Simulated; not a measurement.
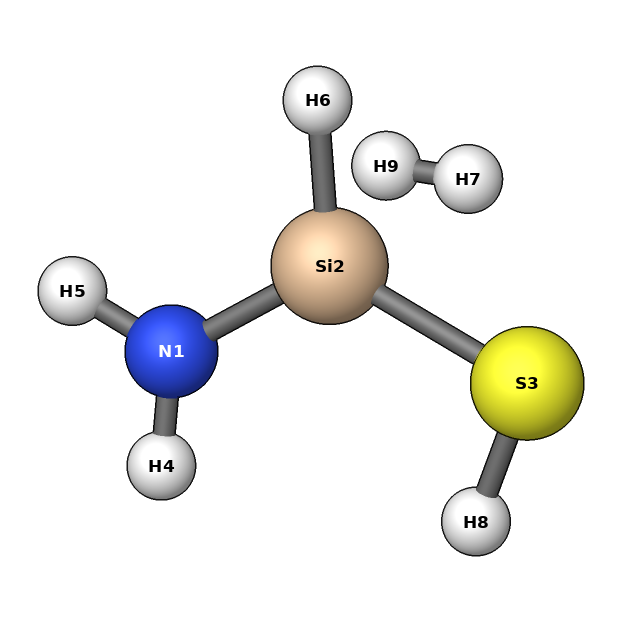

The questions are on Mulliken charges. Charge +1, singlet. Computed geometry: PBE0-D4/def2-TZVP optimisation. No frequency run is at hand to confirm it as a minimum. Method: RKS PBE0-D4/def2-TZVP.

Which atom carries the highest charge (most positive or least negative)?

Si2 (0.45 e).

And the lowest?

N1 (−0.50 e).

Give the Mulliken charges atom by atom.

```json
{"atom": "N1", "value (e)": "−0.50"}
{"atom": "Si2", "value (e)": "0.45"}
{"atom": "S3", "value (e)": "−0.06"}
{"atom": "H4", "value (e)": "0.30"}
{"atom": "H5", "value (e)": "0.31"}
{"atom": "H6", "value (e)": "0.14"}
{"atom": "H7", "value (e)": "0.07"}
{"atom": "H8", "value (e)": "0.22"}
{"atom": "H9", "value (e)": "0.07"}
```

Mulliken values depend strongly on the basis set and can even reverse the polarity of a bond.

Time and hardware: the PBE0-D4/def2-TZVP run behind this (9 atoms in its input) needed 29 s of wall time on 2 threads of Arm Neoverse V1. The host was shared, so the time is rough. The program was a development build.
